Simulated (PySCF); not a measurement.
C6H5FNO (doublet)

Input file:

```
{"job": {"kind": "epr", "basis": "pcH-1"}, "charge": 0, "multiplicity": 2}
C     -1.751133    -0.142266    -1.052027
C     -0.813325     0.084928     0.075416
O     -1.057860    -0.478338     1.301294
C      0.465362     0.716147    -0.060248
F      0.611481     1.416015    -1.237863
C      1.331195     1.120439     1.070680
C      1.776136     0.037915     0.471775
C      2.601126    -1.031844     0.273715
N      3.253406    -1.951585     0.026029
H     -1.734244    -1.189327    -1.374149
H     -2.775288     0.098965    -0.758974
H     -1.473353     0.477869    -1.898792
H     -1.881367    -0.978703     1.263470
H      1.447185     1.819312     1.862574
```

Command:

```sh
OMP_NUM_THREADS=1 python probes_run.py task.json out
```

Geometry: GFN2-xTB.

The calculation used UKS B3LYP, pcH-1 on C F H N O, non-relativistic, mean-field spin-orbit, GIAO (PySCF).

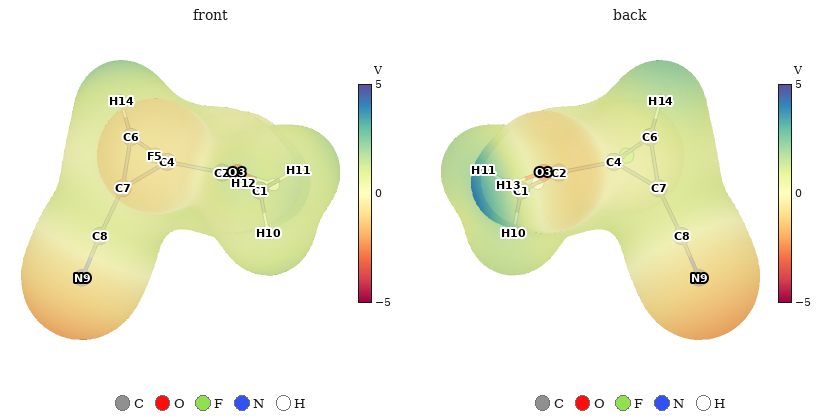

Figure 1. The electrostatic potential painted on the density surface at 0.004 e/bohr³, seen from the front and from behind; the colour scale runs from red (negative) to blue (positive).

### Describe the electrostatic potential map.

The most negative region (about −1.9 V) lies over N9, the most positive (about +3.9 V) over H13. N9 is a likely acceptor of a hydrogen bond.

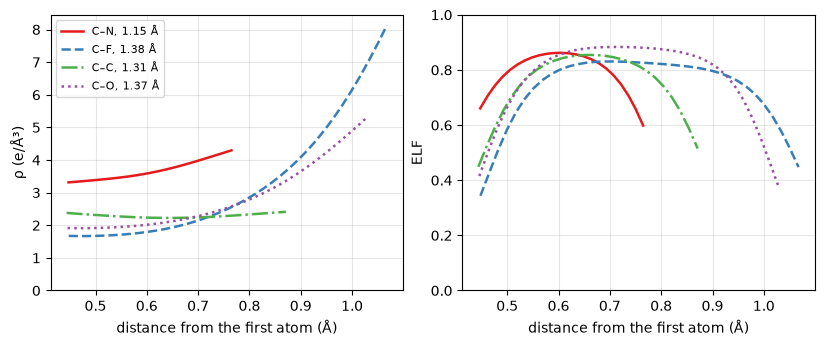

Figure 2. Electron density and ELF along straight lines between neighbouring atoms. The curves leave out the atomic cores.

### Compare the contacts.

C–N (1.15 Å): ρ is about 3.5 e/Å³ halfway; the ELF peaks at about 0.85 between the atoms (a multiple bond).
C–F (1.38 Å): ρ at the midpoint is about 2.1 e/Å³, with its minimum of 1.7 e/Å³ about 0.5 Å from C; the ELF peaks at about 0.85 between the atoms; a shared but strongly polarised pair.
C–C (1.31 Å): ρ is about 2.2 e/Å³ halfway; the ELF peaks at about 0.85 between the atoms; a short, multiple covalent bond.
C–O (1.37 Å): ρ is about 2.2 e/Å³ halfway, with its minimum of 1.9 e/Å³ about 0.5 Å from C; the ELF peaks at about 0.90 between the atoms (a shared but strongly polarised pair).

Run time: the PySCF run behind this (14 atoms in its input) took 86 s (wall time) on one thread of Arm Neoverse V1, with a peak memory of 1 GiB. The host was shared with other jobs, which can slow a run.
